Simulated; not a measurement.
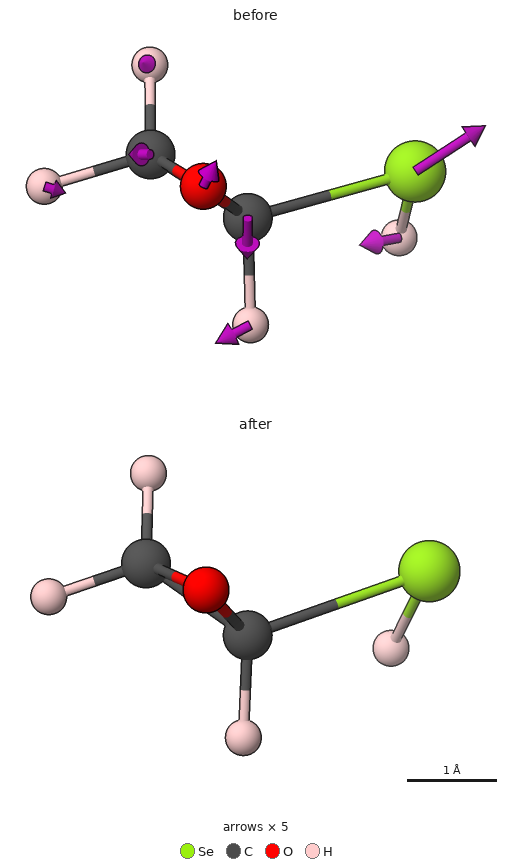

The structure of C$_{2}$H$_{4}$OSe (charge −1, multiplicity 2) before (top) and after (bottom) a relaxation, at one scale. The purple arrows give the displacements, magnified 5 times.

Style: ball-and-stick. Shown from a free direction.

The calculation used UKS wB97M-V/def2-mTZVP.

The input:
```yaml
crystal:
  periodic: [false, false, false]
  atoms:
    - {symbol: Se, position_ang: [-0.030694, 0.741547, 1.948248]}
    - {symbol: C, position_ang: [-0.196450, 0.464952, -0.137399]}
    - {symbol: C, position_ang: [0.619958, -0.202335, -0.906906]}
    - {symbol: O, position_ang: [0.372160, 1.016341, -1.004116]}
    - {symbol: H, position_ang: [-0.944343, -0.340442, 2.293841]}
    - {symbol: H, position_ang: [-1.420122, 0.360037, -0.199142]}
    - {symbol: H, position_ang: [0.388076, -0.889785, -1.926280]}
    - {symbol: H, position_ang: [1.504546, -0.806770, -0.415413]}
basis:
  gaussian: {orbitals: def2-mTZVP}
total_charge: -1
magnetization: {spin_polarized: true, initial_magnetization: 1}
hamiltonian: {xc: {name: wB97M-V}, pseudopotentials: {relativity: none}}
relax: {f_tol: 0.0001, max_steps: 2}
```

Command:
```bash
dft run in.yaml --threads 2 --pin off --events-out ev --progress --plain --max-ram 4352MiB
```

**What changed between the two?**

The relaxation stopped without meeting its thresholds, so the last structure isn't shown to be converged. The input was poor on purpose: steps. The largest move after the best rigid fit is that of Se1, 0.19 Å. By element the largest moves are Se 0.19 Å, C 0.13 Å, H 0.11 Å, O 0.07 Å. Some distances before and after: Se1–C2 2.110 → 2.284 Å, C2–O4 1.174 → 1.310 Å, C3–O4 1.247 → 1.342 Å, C3–H7 1.251 → 1.157 Å. Bond angles that change, for instance: C2–Se1–H5 95.0° → 79.1°, Se1–C2–O4 129.0° → 117.9°, Se1–C2–H6 98.0° → 107.6°. The energy falls by 337.4 kJ/mol in 1 geometry step. Largest force component: 16 eV/Å at the start, 6 eV/Å at the end. The run took 13 s on 2 threads of AMD EPYC 9R45 96-Core (shared host).

Limits of the set-up: the basis has no diffuse functions, which an anion needs.
